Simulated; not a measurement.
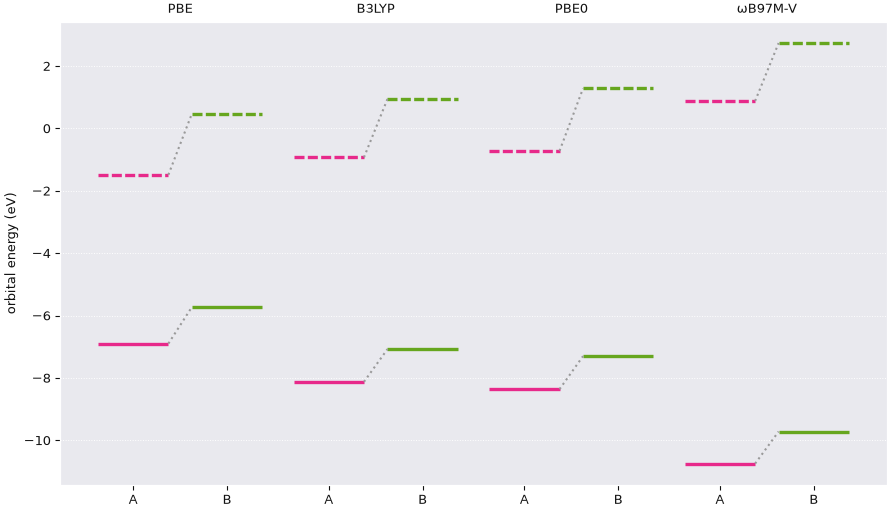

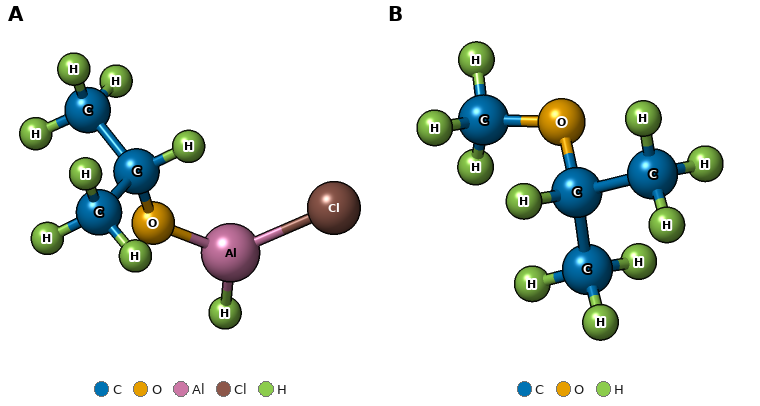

One change: A, C₃H₈AlClO (SMILES CC(C)[O][AlH][Cl]), becomes B, C₄H₁₀O (SMILES COC(C)C). AlHCl (bound through Al) on O is replaced by CH₃. HOMO (solid) and LUMO (dashed) computed in def2-TZVPP at PBE0-D4/def2-TZVP geometries, both minima by their frequencies, gas phase. Empty levels above zero depend strongly on the basis.

> What does the change do to HOMO and LUMO?

PBE: the HOMO rises by 1.17 eV, the LUMO rises by 1.96 eV, and the separation goes from 5.41 to 6.20 eV. B3LYP: the HOMO rises by 1.05 eV, the LUMO rises by 1.87 eV, and the separation goes from 7.20 to 8.02 eV. PBE0: the HOMO rises by 1.06 eV, the LUMO rises by 2.00 eV, and the separation goes from 7.64 to 8.58 eV. ωB97M-V: the HOMO rises by 1.03 eV, the LUMO rises by 1.86 eV, and the separation goes from 11.63 to 12.45 eV.

> Do the functionals agree on the effect?

They agree on the direction for both levels; the HOMO shift lies between 1.03 and 1.17 eV and the LUMO shift between 1.86 and 2.00 eV, while the separations themselves differ by up to 6.3 eV between functionals.

Known limits of this run: one conformer of each flexible molecule.
